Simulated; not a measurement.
**CH4F2MoO2S: density, localisation and related maps**

The calculation's input:

```
crystal:
  periodic: [false, false, false]
  atoms:
    - {symbol: C, position_ang: [0.898862, -1.578173, -0.591101]}
    - {symbol: F, position_ang: [-0.243721, 2.563656, -1.124299]}
    - {symbol: F, position_ang: [-1.849126, 2.339503, 0.753265]}
    - {symbol: Mo, position_ang: [-0.329484, 1.370524, 0.290861]}
    - {symbol: O, position_ang: [1.004001, 1.674376, 1.211436]}
    - {symbol: O, position_ang: [-1.003668, -0.093617, 1.218986]}
    - {symbol: S, position_ang: [0.339814, -0.078279, -1.442438]}
    - {symbol: H, position_ang: [1.154606, -2.311001, -1.368912]}
    - {symbol: H, position_ang: [1.789668, -1.370415, 0.017829]}
    - {symbol: H, position_ang: [0.108272, -1.983930, 0.054927]}
    - {symbol: H, position_ang: [-1.803721, -0.589543, 1.000146]}
basis:
  gaussian:
    orbitals: def2-SVPD
hamiltonian:
  xc: pbe0
output: {forces: true, orbitals: {seedname: orbitals}}
```

Launched as:

```sh
dft run input.yaml --threads 2 --pin off --max-ram 6090MiB --events-out events.jsonl --progress --plain --runs-dir runs
```

Geometry: PBE0-D4/def2-SVP; core potentials replace the inner electrons of Mo.

Computed with isolated molecule in a Gaussian basis; Kohn-Sham density functional theory, functional PBE0.

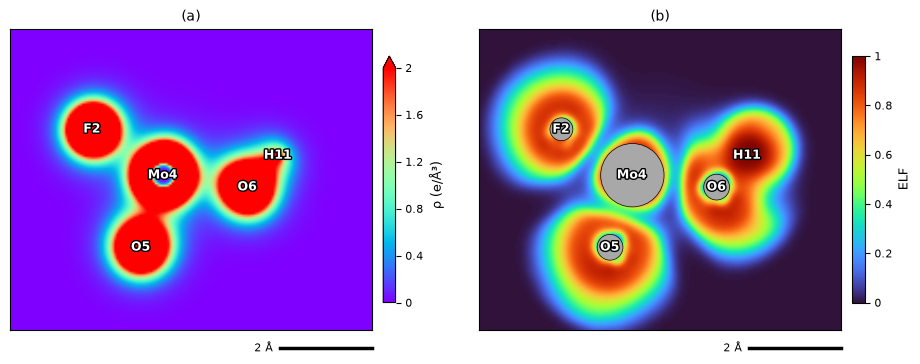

Figure 1. (a) electron density; (b) ELF on the plane of atoms O5, Mo4 and O6. Grey discs cover the atomic cores in the ELF map.

Describe what can be read from this map.

The plane passes through F, Mo, O and H nuclei. Mo–O (1.65 Å): ρ is about 2.1 e/Å³ halfway; the ELF peaks at about 0.80 in the valence shell of O, 0.5 Å from its nucleus, and drops to about 0.40 between the two atoms. Mo–F (1.85 Å): ρ at the midpoint is about 1.1 e/Å³; the ELF peaks at about 0.85 in the valence shell of F, 0.5 Å from its nucleus, and drops to about 0.25 between the two atoms. O–H (0.97 Å): ρ at the midpoint is about 3.7 e/Å³; the ELF climbs to about 1 towards the hydrogen, as it does in any bond to H; an ordinary covalent bond to hydrogen. Mo–O (1.86 Å): the density is about 1.2 e/Å³ at the midpoint; the ELF peaks at about 0.85 in the valence shell of O, 0.5 Å from its nucleus, and drops to about 0.25 between the two atoms.

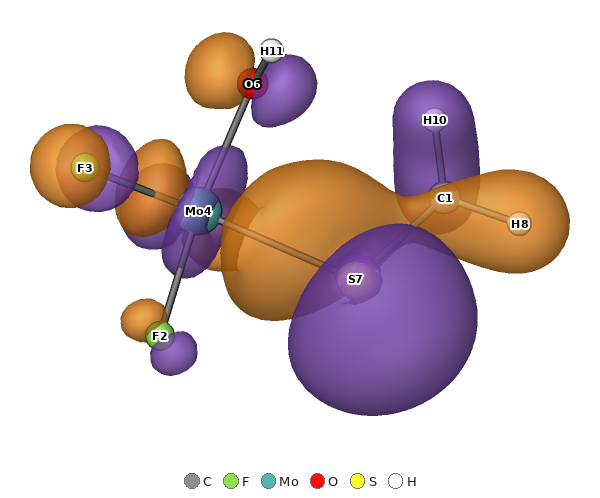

Figure 2. The HOMO−1 at ±0.08 Å⁻³ᐟ² (orange and purple are the two phases), seen at a tilt.

What is the character of this orbital?

By Hirshfeld shares it lies mainly on S7 (about 60 %), Mo4 (about 15 %) and C1 (about 5 %). Its energy is −8.87 eV.

Time and hardware: the run behind this (11 atoms in its input) took 11 s on 2 threads of Arm Neoverse V2. The host was shared, and the program was a development build.
